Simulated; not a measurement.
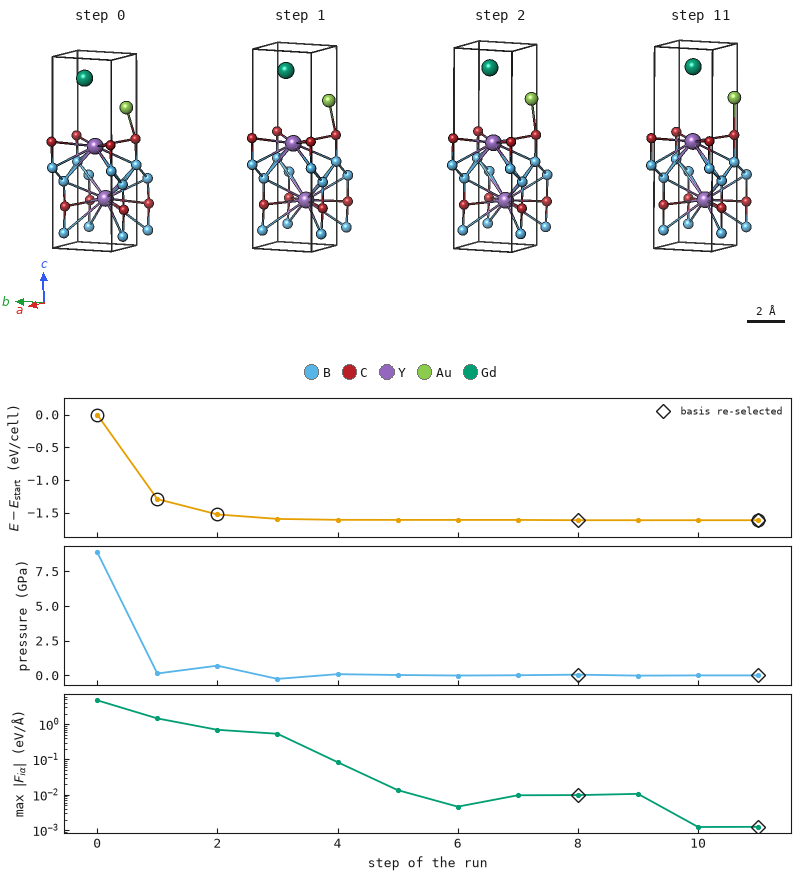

Frames of a relaxation of an interface cell of composition GdY2B3AuC2, marked on the history of the run. The picture is a ball-and-stick view of the cell of the calculation, seen slightly off an axis.

The start is a stack structure.

The calculation used DFT, PAW plane waves, PBEsol+U.

Input
```yaml
crystal:
  lattice:
    - [3.464629, 0.008773, 0.004312]
    - [-0.009056, -3.566758, 0.016354]
    - [0.01322, -0.048571, 10.657534]
  atoms:
    - { symbol: B, position: [0.606354, 0.97573, 0.06606] }
    - { symbol: C, position: [0.092375, 0.977566, 0.559253] }
    - { symbol: C, position: [0.576791, 0.971283, 0.20442] }
    - { symbol: B, position: [0.088994, 0.964916, 0.423157] }
    - { symbol: B, position: [0.612735, 0.977317, 0.337034] }
    - { symbol: "Y", position: [0.079034, 0.494949, 0.238437] }
    - { symbol: "Y", position: [0.585616, 0.452958, 0.528551] }
    - { symbol: Au, position: [0.194658, 0.090013, 0.72405] }
    - { symbol: Gd, position: [0.660367, 0.599275, 0.883975] }
kpoints:
  mp_grid: { grid: [5, 5, 2], shift: [0.5, 0.0, 0.5] }
magnetization:
  spin_polarized: true
scf:
  occupations: { method: fermi_dirac }
  lower_state_search: "off"
hamiltonian:
  pseudopotentials: { kind: paw }
  xc: pbesol
  hubbard:
    projectors: all-electron-ortho-atomic
    sites: [{ species: Gd, l: f, u_eff: 7.21 }]
basis:
  ecutwfc: 420
  fft_grid_basis: typed
relax:
  max_steps: 40
  cell: { p_target: 0.0 }
output:
  forces: true
  stress: true
  eigenvalues: true
  populations: true
  elf: true
  write_potential: true
  volumetric_format: npy
  dos:
    e_range: [-12, 8]
    de: 0.05
    projected: { site_lists: { Au: [Au], B: [B], C: [C], Gd: [Gd], "Y": ["Y"] } }
  bader: false
checkpoint:
  read: saved_state
```

Command:
```bash
dft run input.yaml --threads 2 --pin off --max-ram 4096MiB --backend cpu --events-out ev --progress --plain --runs-dir out
```

Describe the path.

The energy falls by 1.614 eV per cell of the calculation in 9 accepted moves (11 points after the start). Largest force component: 4.7 eV/Å at the start, 0.0012 eV/Å at the end. The pressure goes from 8.88 to 0.00 GPa. At 2 points the geometry stayed and the basis and grid were re-selected for the new cell (energy shift of 4.6 meV per cell of the calculation at most each time). The largest move relative to the cell is that of Au8, 0.44 Å roughly along [−1 −1 0]. Largest moves by element: Au 0.44 Å, Gd 0.41 Å, Y 0.22 Å, B 0.17 Å, C 0.16 Å. Cell: a 3.465 → 3.416 Å (−1.4 %), b 3.567 → 3.506 Å (−1.7 %), c 10.658 → 11.237 Å (+5.4 %), α 89.5° → 90.0°, β 89.9° → 90.0°, γ 90.3° → 90.0°. Volume +2.2 %. Near-neighbour distances that change, for instance: Y7–Au8 2.788 → 3.393 Å, B1–Gd9 2.377 → 2.694 Å, Y6–Y7 3.531 → 3.822 Å, B1–Y6 3.197 → 2.931 Å. Among the angles between lasting bonds that change: Y7–C2–Au8 114.6° → 96.3°, Y7–C2–Au8 80.5° → 96.3°, B4–C2–Au8 164.7° → 180.0°. From step 0 to 1: Y6 moves most (0.20 Å), volume +3.4 %, energy −1.291 eV per cell of the calculation. From step 1 to 2: Gd9 moves most (0.18 Å), volume −1.4 %, energy −0.235 eV per cell of the calculation. From step 2 to 11: Gd9 moves most (0.20 Å), volume +0.2 %, energy −88.6 meV per cell of the calculation.

```csv
step,"E − E(0), meV/atom","largest force component, eV/Å","pressure, GPa","volume, Å³/atom",note
0,0.00,4.7270,8.88,14.633,
1,-143.45,1.4527,0.14,15.130,
2,-169.52,0.6914,0.70,14.916,
3,-177.16,0.5341,-0.25,14.952,
4,-178.71,0.0839,0.09,14.924,
5,-178.83,0.0136,0.03,14.940,
6,-178.85,0.0046,-0.01,14.947,
7,-178.86,0.0097,0.01,14.945,
8,-179.37,0.0098,0.06,14.945,"same geometry, new basis"
9,-179.37,0.0106,-0.02,14.954,
10,-179.37,0.0012,0.00,14.951,
11,-179.37,0.0012,0.00,14.951,"same geometry, new basis"
```

The run behind this (9 atoms in its input) took 5.4 min of wall time on 2 threads of Arm Neoverse V2, with a peak memory of 0.74 GiB. The host was shared with other jobs. The program was a development build.
